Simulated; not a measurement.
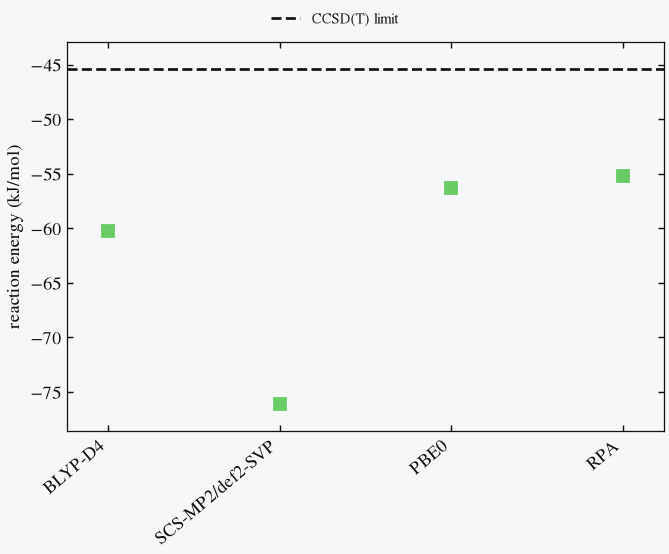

Electronic reaction energy of C₂H₆BBrS (CCB(S)Br) + HF (F) → C₂H₆BFS (CCB(F)S) + HBr (Br) (SMILES in brackets) at several levels (functionals in def2-TZVPP unless a basis is named), isolated molecules at PBE0-D4 triple-zeta geometries, minima by their frequencies, no zero-point or thermal terms. The line is frozen-core CCSD(T) at the basis limit (MP2 extrapolated from triple and quadruple zeta, plus CCSD(T) less MP2 in a smaller set). RPA holds a correlation term that converges slowly with the basis, so part of the distance to the limit is basis error. No dispersion term is added to PBE0. The distance of SCS-MP2/def2-SVP to the limit includes basis error. The limit lies 7.4 kJ/mol from CCSD(T)/def2-TZVPP, so the line itself is uncertain by a part of that.

**What range do the values span, the line included?**

From −76.1 kJ/mol (SCS-MP2/def2-SVP) to −45.4 kJ/mol (CCSD(T) limit).

**Give the values.**

```csv
level,kJ/mol,less CCSD(T) limit
BLYP-D4,−60.3,−14.9
SCS-MP2/def2-SVP,−76.1,−30.7
PBE0,−56.4,−11.0
RPA,−55.2,−9.8
CCSD(T) limit,−45.4,0.0
```

Known limits of this run: no scalar relativity up to krypton; outer-core shells are correlated without core-valence functions, which makes the correlated values less sure; one conformer of each flexible molecule.
